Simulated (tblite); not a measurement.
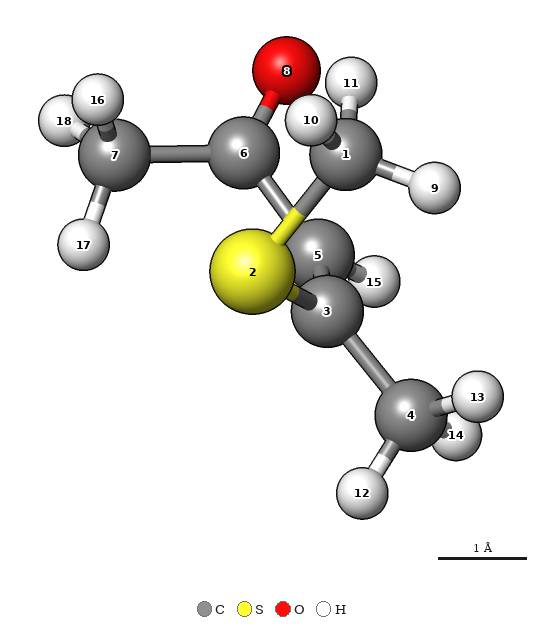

Figure 1. The starting structure (ball-and-stick view, seen at a tilt; atoms are numbered from 1 in the order of the input).

Geometry relaxation, with input and output: C6H10OS (part 1 of 2)

- system: C6H10OS
- method: GFN2-xTB geometry optimisation, gas phase (tblite 0.8.0)

Input
```
{"job": {"xc": "GFN2-xTB", "basis": "xTB", "kind": "relax"}, "charge": 0, "multiplicity": 1}
C     -1.685000    -1.127900     1.159400
S     -0.592600     0.281500     1.452500
C     -0.366900     0.841200    -0.169200
C     -1.280400     1.980300    -0.608800
C      0.505600     0.313900    -1.029900
C      1.466300    -0.791000    -0.806100
C      2.370900    -0.758000     0.399600
O      1.557000    -1.680200    -1.641100
H     -2.610500    -0.792600     0.678600
H     -1.955000    -1.592600     2.119400
H     -1.208900    -1.874600     0.527500
H     -1.122900     2.851200     0.031800
H     -2.336800     1.678400    -0.514300
H     -1.094400     2.274800    -1.640100
H      0.528600     0.672500    -2.064800
H      2.001500    -1.462800     1.167700
H      2.435800     0.248100     0.829300
H      3.378800    -1.055800     0.096900
```

The first line tells a small driver script what to run in tblite; the rest is the geometry in Å.

Machine: 1 CPU thread, shared host.

Launched with:
```bash
OMP_NUM_THREADS=1 python <driver script> task.json out
```

What the program printed
```
step      E/eV     max force
  0    -685.93315    2.108
  1    -686.01375    1.069
  2    -686.02880    0.668
  3    -686.03565    0.156
  4    -686.03867    0.150
  5    -686.04183    0.225
  6    -686.04337    0.126
  7    -686.04433    0.091
  8    -686.04544    0.123
  9    -686.04733    0.216
 10    -686.04951    0.222
 11    -686.05182    0.142
 12    -686.05393    0.123
 13    -686.05589    0.177
 14    -686.05752    0.139
 15    -686.05874    0.087
 16    -686.05981    0.084
 17    -686.06093    0.129
 18    -686.06201    0.132
 19    -686.06278    0.077
 20    -686.06324    0.047
 21    -686.06359    0.062
 22    -686.06390    0.063
 23    -686.06416    0.040
 24    -686.06435    0.029
 25    -686.06435    0.029
 26    -686.06443    0.025
 27    -686.06468    0.056
 28    -686.06475    0.049
 29    -686.06487    0.060
 30    -686.06523    0.056
 31    -686.06537    0.039
 32    -686.06565    0.052
 33    -686.06596    0.074
 34    -686.06627    0.062
 35    -686.06655    0.050
 36    -686.06689    0.047
 37    -686.06726    0.070
 38    -686.06762    0.058
 39    -686.06794    0.038
 40    -686.06822    0.037
 41    -686.06846    0.041
 42    -686.06867    0.038
 43    -686.06888    0.040
 44    -686.06914    0.042
 45    -686.06951    0.062
 46    -686.07000    0.071
 47    -686.07060    0.087
 48    -686.07128    0.091
 49    -686.07206    0.084
 50    -686.07296    0.112
 51    -686.07401    0.114
 52    -686.07514    0.085
 53    -686.07621    0.073
 54    -686.07718    0.094
 55    -686.07824    0.111
 56    -686.07952    0.112
 57    -686.08078    0.107
 58    -686.08074    0.146
 59    -686.08229    0.078
 60    -686.08268    0.053
 61    -686.08339    0.070
 62    -686.08382    0.093
 63    -686.08445    0.089
 64    -686.08490    0.054
 65    -686.08538    0.041
 66    -686.08577    0.057
 67    -686.08621    0.062
 68    -686.08660    0.048
 69    -686.08700    0.045
 70    -686.08746    0.049
 71    -686.08799    0.060
 72    -686.08848    0.047
 73    -686.08889    0.042
 74    -686.08927    0.050
 75    -686.08967    0.066
 76    -686.09000    0.053
 77    -686.09019    0.025
 78    -686.09028    0.022
 79    -686.09037    0.028
 80    -686.09049    0.035
 81    -686.09058    0.025
 82    -686.09064    0.018
 83    -686.09068    0.017
 84    -686.09073    0.019
 85    -686.09080    0.019
 86    -686.09086    0.019
 87    -686.09093    0.022
 88    -686.09101    0.022
 89    -686.09109    0.027
 90    -686.09118    0.028
 91    -686.09127    0.025
 92    -686.09139    0.028
 93    -686.09155    0.034
 94    -686.09175    0.034
 95    -686.09197    0.035
 96    -686.09218    0.035
 97    -686.09237    0.036
 98    -686.09254    0.034
 99    -686.09270    0.035
100    -686.09288    0.043
101    -686.09308    0.040
102    -686.09326    0.038
103    -686.09342    0.025
104    -686.09355    0.023
105    -686.09364    0.027
106    -686.09371    0.025
107    -686.09377    0.024
108    -686.09383    0.018
109    -686.09387    0.016
110    -686.09390    0.012
111    -686.09393    0.012
112    -686.09395    0.009
113    -686.09396    0.011
114    -686.09398    0.013
115    -686.09398    0.007
116    -686.09399    0.007
117    -686.09400    0.007
118    -686.09401    0.011
119    -686.09402    0.012
120    -686.09404    0.012
121    -686.09407    0.014
122    -686.09410    0.017
123    -686.09414    0.018
124    -686.09419    0.020
125    -686.09423    0.014
126    -686.09427    0.011
127    -686.09429    0.010
128    -686.09430    0.011
129    -686.09432    0.010
130    -686.09434    0.009
131    -686.09435    0.008
132    -686.09436    0.007
133    -686.09437    0.008
134    -686.09438    0.008
135    -686.09439    0.008
136    -686.09440    0.008
137    -686.09442    0.008
138    -686.09443    0.011
139    -686.09445    0.008
140    -686.09446    0.006
141    -686.09447    0.008
142    -686.09448    0.015
143    -686.09451    0.021
144    -686.09454    0.025
145    -686.09460    0.021
146    -686.09465    0.020
147    -686.09470    0.018
148    -686.09475    0.021
149    -686.09477    0.031
150    -686.09485    0.024
151    -686.09490    0.021
152    -686.09494    0.016
153    -686.09496    0.013
154    -686.09499    0.008
155    -686.09500    0.013
156    -686.09501    0.009
157    -686.09502    0.007
158    -686.09503    0.009
159    -686.09504    0.009
160    -686.09505    0.009
161    -686.09506    0.012
162    -686.09508    0.015
163    -686.09513    0.028
164    -686.09518    0.059
165    -686.09493    0.088
166    -686.09550    0.049
167    -686.09560    0.094
168    -686.09584    0.058
169    -686.09627    0.058
170    -686.09526    0.286
171    -686.09694    0.045
172    -686.09745    0.037
173    -686.09704    0.269
174    -686.09826    0.061
175    -686.09877    0.070
176    -686.08104    0.746
177    -686.09948    0.039
178    -686.09999    0.032
179    -686.09217    0.565
180    -686.10081    0.024
181    -686.10152    0.022
182    -686.08804    0.653
183    -686.10215    0.023
184    -686.10269    0.028
185    -686.08680    0.683
186    -686.10326    0.033
187    -686.10372    0.043
188    -686.08695    0.688
189    -686.10427    0.045
190    -686.10470    0.053
191    -686.09603    0.536
192    -686.10537    0.056
193    -686.10583    0.064
194    -686.10446    0.322
195    -686.10668    0.076
196    -686.10706    0.089
197    -686.10758    0.189
198    -686.10812    0.112
199    -686.10871    0.066
200    -686.10988    0.024
201    -686.11043    0.138
202    -686.11087    0.031
203    -686.11115    0.031
204    -686.11151    0.070
205    -686.11172    0.041
206    -686.11183    0.056
207    -686.11199    0.026
208    -686.11212    0.023
209    -686.11235    0.033
210    -686.11247    0.028
211    -686.11258    0.021
212    -686.11268    0.026
213    -686.11281    0.029
214    -686.11291    0.022
215    -686.11300    0.025
216    -686.11308    0.021
217    -686.11315    0.017
218    -686.11322    0.021
219    -686.11331    0.026
220    -686.11339    0.020
221    -686.11344    0.018
222    -686.11349    0.014
223    -686.11354    0.013
224    -686.11358    0.016
225    -686.11362    0.017
226    -686.11367    0.016
227    -686.11371    0.021
228    -686.11375    0.017
229    -686.11378    0.013
230    -686.11380    0.013
231    -686.11382    0.013
232    -686.11384    0.017
233    -686.11387    0.016
234    -686.11390    0.014
235    -686.11394    0.014
236    -686.11397    0.016
237    -686.11401    0.025
238    -686.11409    0.033
239    -686.11421    0.039
240    -686.11434    0.034
241    -686.11446    0.030
242    -686.11456    0.030
243    -686.11468    0.027
244    -686.11484    0.039
245    -686.11503    0.042
246    -686.11521    0.050
247    -686.11521    0.054
248    -686.11543    0.034
249    -686.11553    0.030
250    -686.11565    0.030
251    -686.11600    0.034
252    -686.11620    0.040
253    -686.11643    0.038
254    -686.11651    0.078
255    -686.11676    0.039
256    -686.11693    0.038
257    -686.11736    0.050
258    -686.11754    0.043
259    -686.11803    0.060
260    -686.11832    0.037
261    -686.11826    0.119
262    -686.11876    0.048
263    -686.11898    0.041
264    -686.11924    0.065
265    -686.11945    0.053
266    -686.11967    0.039
267    -686.11988    0.038
268    -686.12028    0.045
269    -686.12029    0.119
270    -686.12094    0.041
271    -686.12120    0.039
272    -686.12150    0.079
273    -686.12176    0.038
274    -686.12196    0.027
275    -686.12232    0.035
276    -686.12251    0.042
277    -686.12273    0.043
278    -686.12293    0.035
279    -686.12311    0.025
280    -686.12320    0.050
281    -686.12334    0.027
282    -686.12344    0.028
283    -686.12356    0.029
284    -686.12367    0.021
285    -686.12375    0.020
286    -686.12382    0.019
287    -686.12389    0.021
288    -686.12396    0.024
289    -686.12404    0.026
290    -686.12413    0.022
291    -686.12421    0.028
292    -686.12431    0.028
293    -686.12441    0.021
294    -686.12448    0.018
295    -686.12453    0.013
296    -686.12458    0.012
297    -686.12460    0.012
298    -686.12462    0.010
299    -686.12464    0.010
300    -686.12466    0.010
301    -686.12468    0.009
302    -686.12469    0.008
303    -686.12470    0.009
304    -686.12472    0.010
305    -686.12473    0.010
306    -686.12474    0.008
307    -686.12475    0.007
308    -686.12476    0.007
309    -686.12476    0.006
310    -686.12477    0.005
311    -686.12477    0.005
312    -686.12478    0.005
313    -686.12478    0.006
314    -686.12479    0.004
```

Trajectory as extended XYZ (Å, eV, eV/Å), 12 frames, from step=0 to step=314
```
18
Properties=species:S:1:pos:R:3:forces:R:3 step=0 energy=-685.93315
C    -1.6850   -1.1279    1.1594   -0.6850  -0.5160  -0.0370
S    -0.5926    0.2815    1.4525    0.0420  -0.2960   1.4210
C    -0.3669    0.8412   -0.1692   -0.2880   0.9960  -1.8350
C    -1.2804    1.9803   -0.6088   -0.0270  -0.4010   0.2800
C     0.5056    0.3139   -1.0299    0.1730   0.0900  -0.0260
C     1.4663   -0.7910   -0.8061    0.1600  -0.7760  -0.6740
C     2.3709   -0.7580    0.3996   -0.0130   0.2460   0.3610
O     1.5570   -1.6802   -1.6411   -0.0780   0.5720   0.5970
H    -2.6105   -0.7926    0.6786    0.2170   0.0260   0.0800
H    -1.9550   -1.5926    2.1194    0.2960   0.3500  -0.2780
H    -1.2089   -1.8746    0.5275    0.1300   0.0900   0.0140
H    -1.1229    2.8512    0.0318   -0.0250  -0.1700   0.0200
H    -2.3368    1.6784   -0.5143    0.4080   0.1010   0.0200
H    -1.0944    2.2748   -1.6401    0.0330  -0.1090   0.0730
H     0.5286    0.6725   -2.0648   -0.1000  -0.1190   0.3630
H     2.0015   -1.4628    1.1677    0.1990   0.3620  -0.4020
H     2.4358    0.2481    0.8293   -0.1970  -0.2840  -0.0260
H     3.3788   -1.0558    0.0969   -0.2450  -0.1620   0.0490
18
Properties=species:S:1:pos:R:3:forces:R:3 step=28 energy=-686.06475
C    -1.6464   -1.1224    1.1231    0.0100   0.0030  -0.0070
S    -0.5197    0.2668    1.4550    0.0100   0.0220   0.0210
C    -0.3378    0.8588   -0.2355   -0.0140  -0.0160   0.0050
C    -1.2731    1.9656   -0.5805    0.0040   0.0020   0.0010
C     0.5227    0.3048   -1.0830   -0.0020   0.0080   0.0040
C     1.4573   -0.8186   -0.8243   -0.0220   0.0210   0.0390
C     2.3093   -0.7292    0.4159   -0.0020  -0.0040  -0.0070
O     1.5390   -1.7400   -1.6031    0.0160  -0.0140  -0.0170
H    -2.5537   -0.7496    0.6575   -0.0070  -0.0100  -0.0050
H    -1.8783   -1.5643    2.0865    0.0120  -0.0050  -0.0060
H    -1.1545   -1.8468    0.4812    0.0120  -0.0050  -0.0110
H    -1.1126    2.7983    0.1032    0.0020   0.0090   0.0010
H    -2.3049    1.6371   -0.4546    0.0000   0.0070  -0.0040
H    -1.1310    2.3040   -1.6036    0.0080  -0.0010  -0.0050
H     0.5193    0.6329   -2.1161   -0.0180  -0.0100  -0.0090
H     1.9102   -1.4055    1.1705   -0.0040   0.0150  -0.0050
H     2.3287    0.2776    0.8208    0.0020  -0.0140   0.0010
H     3.3166   -1.0633    0.1753   -0.0040  -0.0100   0.0050
18
Properties=species:S:1:pos:R:3:forces:R:3 step=57 energy=-686.08078
C    -1.4477   -1.1924    1.1064    0.0120  -0.0130   0.0120
S    -0.6021    0.3798    1.4569    0.0100   0.0030  -0.0140
C    -0.3741    0.9099   -0.2425   -0.0390   0.0830   0.0130
C    -1.2471    2.0602   -0.6049   -0.0360   0.0270  -0.0140
C     0.4405    0.2877   -1.0910   -0.0170   0.0500   0.0180
C     1.3705   -0.8307   -0.8159   -0.0890  -0.0450  -0.0390
C     2.1581   -0.7624    0.4666    0.0010   0.0210  -0.0640
O     1.5096   -1.7284   -1.6160    0.0190  -0.0210  -0.0090
H    -2.4215   -0.9870    0.6722   -0.0190   0.0050   0.0090
H    -1.5627   -1.7022    2.0562   -0.0080  -0.0240   0.0170
H    -0.8471   -1.7832    0.4238    0.0190  -0.0570   0.0010
H    -1.0579    2.8855    0.0822    0.0100  -0.0120  -0.0420
H    -2.2937    1.7796   -0.4864   -0.0170   0.0100  -0.0110
H    -1.0810    2.3876   -1.6283    0.0230   0.0070   0.0180
H     0.4049    0.5796   -2.1348    0.0360  -0.0200   0.0110
H     1.6307   -1.2957    1.2533   -0.0130  -0.0100   0.0180
H     2.2958    0.2680    0.7742    0.0310   0.0320   0.0790
H     3.1161   -1.2496    0.3165    0.0750  -0.0370   0.0000
```

Time and hardware: the GFN2-xTB geometry optimisation behind this (18 atoms in its input) took 2.4 s of wall time on one thread of AMD EPYC 7B13. The machine was shared with other jobs.
